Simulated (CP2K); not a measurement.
**GaNH3 (SMILES [NH2][GaH]) at PM3**

What is the vertical doublet–quartet gap of GaNH3 at PM3? 

The results are computed with CP2K 2026.2.

8 further runs of the same task are left out: 7 that didn't finish, 1 set aside as unsound or not needed. Runs told in other sessions of the task aren't counted.

### Step 1. The system as given

GaNH3 has 5 atoms, charge 0, and is taken as a doublet. SMILES: `[NH2][GaH]`. The coordinates come from a PBE0-D4/def2-TZVP relaxation. This is one conformer, not always the lowest.

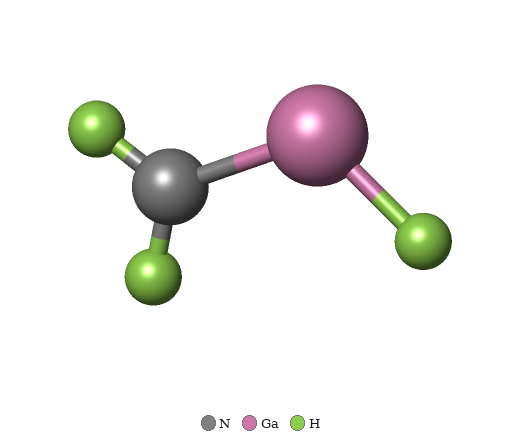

The structure, seen from a chosen angle (nitrogen grey, gallium pink, hydrogen green).

### Step 2. A single-point energy at PM3

Contents of gas.inp:

```
&GLOBAL
  PROJECT_NAME gas
  RUN_TYPE ENERGY
  PRINT_LEVEL MEDIUM
&END
&FORCE_EVAL
  METHOD QUICKSTEP
  &DFT
    CHARGE 0
    MULTIPLICITY 2
    UKS T
    &QS
      METHOD PM3
      EPS_DEFAULT 1.0E-10
      &SE
        &COULOMB
          CUTOFF [angstrom] 50
          RC_RANGE [angstrom] 0
        &END
        &EXCHANGE
          CUTOFF [angstrom] 50
          RC_RANGE [angstrom] 0
        &END
      &END
    &END
    &POISSON
      PERIODIC NONE
      POISSON_SOLVER ANALYTIC
    &END
    &SCF
      SCF_GUESS ATOMIC
      EPS_SCF 1.0E-06
      MAX_SCF 150
      &DIAGONALIZATION
        ALGORITHM STANDARD
      &END
      &MIXING
        METHOD DIRECT_P_MIXING
        ALPHA 0.4
      &END
    &END
    &PRINT
      &MOMENTS
        PERIODIC F
        REFERENCE COM
        MAX_MOMENT 1
      &END
      &MO ON
        ENERGIES T
        OCCUPATION_NUMBERS T
        NDIGITS 6
        &EACH
          QS_SCF 0
        &END
        ADD_LAST NUMERIC
      &END
      &HIRSHFELD OFF
      &END
    &END
  &END
  &SUBSYS
    &CELL
      ABC [angstrom] 13.8 15.7 13.2
      PERIODIC NONE
    &END
    &COORD
      N     -0.211900    -0.684000     0.064700
      Ga     0.815500     0.782900     0.417000
      H     -0.946800    -0.701300    -0.625100
      H     -0.115200    -1.569300     0.532000
      H      0.508200     2.097900    -0.430100
    &END
    &TOPOLOGY
      &CENTER_COORDINATES
      &END
    &END
  &END
&END
```

The run is started by

```
$ OMP_NUM_THREADS=1 cp2k.psmp -i gas.inp -o gas.out
```

Standard output:

```text
CP2K| version string:                                       CP2K version 2026.2
[...]
 GLOBAL| Method name                                                        CP2K
[...]
 GLOBAL| Run type                                                         ENERGY
[...]
                             - Atoms:                                          5
[...]
                             - Spherical basis functions:                     11
[...]
 Number of electrons:                                                          6
[...]
     1 P_Mix/Diag. 0.40E+00    0.0     0.41042135        -7.4656923475 -7.47E+00
[...]
    37 DIIS/Diag.  0.48E-06    0.0     0.00000052        -9.7862445700 -3.80E-12
  *** SCF run converged in    37 steps ***
  Core-core repulsion energy [eV]:                            290.56587910606623
  Core Hamiltonian energy [eV]:                              -396.91915271117847
  Two-electron integral energy [eV]:                         -319.88796780774578
  Electronic energy [eV]:                                    -556.86313661505130
  Total energy [eV]:                                         -266.29725750898507
  Atomic reference energy [eV]:                               268.67598822359122
  Heat of formation [kcal/mol]:                                54.85483776952048
[...]
 SE_DIPOLE| Moment [Debye]          0.57036679       0.69032003       0.24860089
 SE_DIPOLE| Derivative [a.u.]       0.00000000       0.00000000       0.00000000
 ENERGY| Total FORCE_EVAL ( QS ) energy [hartree]             -9.786244570021145
[...]
```

Wall time 0.32 s (1 thread of Arm Neoverse V1, shared host).

### Step 3. The quartet at the same level

Contents of run.inp:

```
&force_eval
 method QS
 &dft
  multiplicity 4
  unrestricted_kohn_sham T
  &qs
   method PM3
   eps_default 1.0E-10
   &se
    &coulomb
     cutoff [angstrom] 50
     rc_range [angstrom] 0
    &end coulomb
    &exchange
     cutoff [angstrom] 50
     rc_range [angstrom] 0
    &end exchange
   &end se
  &end qs
  &poisson
   periodic NONE
   poisson_solver ANALYTIC
  &end poisson
  &scf
   scf_guess ATOMIC
   eps_scf 1.0E-06
   max_scf 150
   &diagonalization
    algorithm STANDARD
   &end diagonalization
   &mixing
    method DIRECT_P_MIXING
    alpha 0.4
   &end mixing
  &end scf
  &print
   &moments
    periodic F
    reference COM
    max_moment 1
   &end moments
   &mo ON
    energies T
    occupation_numbers T
    ndigits 6
    &each
     qs_scf 0
    &end each
    add_last NUMERIC
   &end mo
   &hirshfeld OFF
   &end hirshfeld
  &end print
 &end dft
 &subsys
  &cell
   abc 13.8 15.7 13.2
   periodic NONE
  &end cell
  &coord
   N     -0.211900    -0.684000     0.064700
   Ga     0.815500     0.782900     0.417000
   H     -0.946800    -0.701300    -0.625100
   H     -0.115200    -1.569300     0.532000
   H      0.508200     2.097900    -0.430100
  &end coord
  &topology
   &center_coordinates
   &end center_coordinates
  &end topology
 &end subsys
&end force_eval

&global
 project run
 run_type ENERGY
 print_level MEDIUM
&end global
```

The run is started by

```
$ OMP_NUM_THREADS=1 cp2k.psmp run.inp > run.out
```

Standard output:

```text
CP2K| version string:                                       CP2K version 2026.2
[...]
 GLOBAL| Method name                                                        CP2K
[...]
 GLOBAL| Run type                                                         ENERGY
[...]
                             - Atoms:                                          5
[...]
                             - Spherical basis functions:                     11
[...]
 Number of electrons:                                                          7
[...]
     1 P_Mix/Diag. 0.40E+00    0.0     0.43151799        -7.4656923475 -7.47E+00
[...]
    39 DIIS/Diag.  0.24E-05    0.0     0.00000050        -9.7441840163 -8.62E-11
  *** SCF run converged in    39 steps ***
  Core-core repulsion energy [eV]:                            290.56587910606623
  Core Hamiltonian energy [eV]:                              -384.88930098733630
  Two-electron integral energy [eV]:                         -341.65861951083775
  Electronic energy [eV]:                                    -555.71861074275512
  Total energy [eV]:                                         -265.15273163668888
  Atomic reference energy [eV]:                               268.67598822359122
  Heat of formation [kcal/mol]:                                81.24823348359696
[...]
 SE_DIPOLE| Moment [Debye]          2.29686636       2.88161928       0.95638807
 SE_DIPOLE| Derivative [a.u.]       0.00000000       0.00000000       0.00000000
 ENERGY| Total FORCE_EVAL ( QS ) energy [hartree]             -9.744184016308422
[...]
```

Run time: 0.3 s. Hardware: 1 thread of Arm Neoverse V1, shared host.

### Step 4. Results

Level: PM3.

| quantity | value |
| --- | --- |
| doublet: total energy | -9.78624 Eh |
| doublet: dipole moment | 0.93 D |
| doublet: HOMO energy (highest over α and β) | -9.34 eV |
| doublet: heat of formation | 54.9 kcal/mol |
| quartet: total energy | -9.74418 Eh |
| quartet: dipole moment | 3.81 D |
| quartet: HOMO energy (highest over α and β) | -7.90 eV |
| quartet: heat of formation | 81.2 kcal/mol |
| vertical energy of the quartet above the doublet | 1.145 eV |

What this shows: At this shape the quartet lies 1.14 eV (26 kcal/mol) above the doublet.
